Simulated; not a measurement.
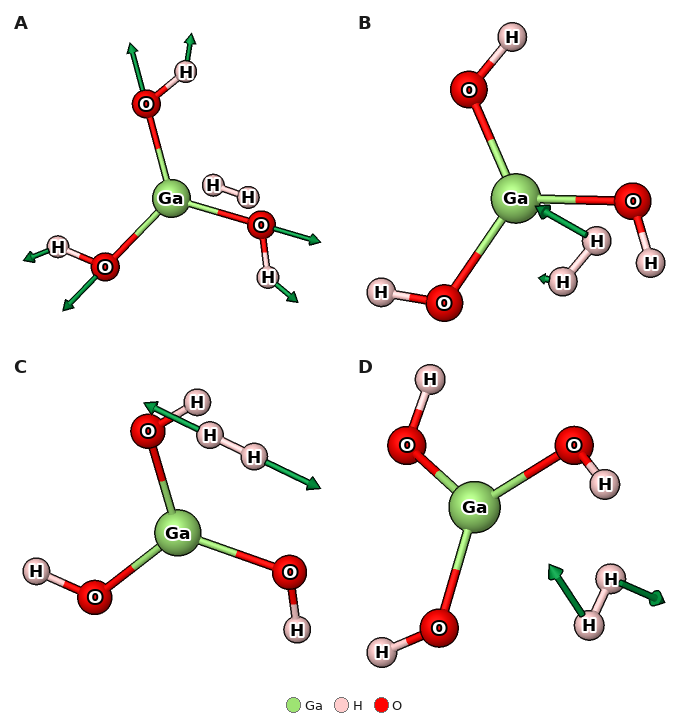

4 normal modes of one molecule or complex, as arrows. Harmonic vibrations computed with RKS PBE0-D4/def2-TZVP at a stationary point of the same level.

**Match the panels to the wavenumbers 48 cm⁻¹, 424 cm⁻¹, 663 cm⁻¹, 4361 cm⁻¹.**

A: 663 cm⁻¹, in-phase stretching of 3 Ga–O bonds
B: 48 cm⁻¹
C: 4361 cm⁻¹, H–H stretching
D: 424 cm⁻¹

Run time: the PBE0-D4/def2-TZVP vibrational analysis behind this (9 atoms in its input) needed 3.2 min (wall time) on 4 threads of Intel Xeon at 2.5 GHz. The host was shared, so the time is rough. The program was a development build.
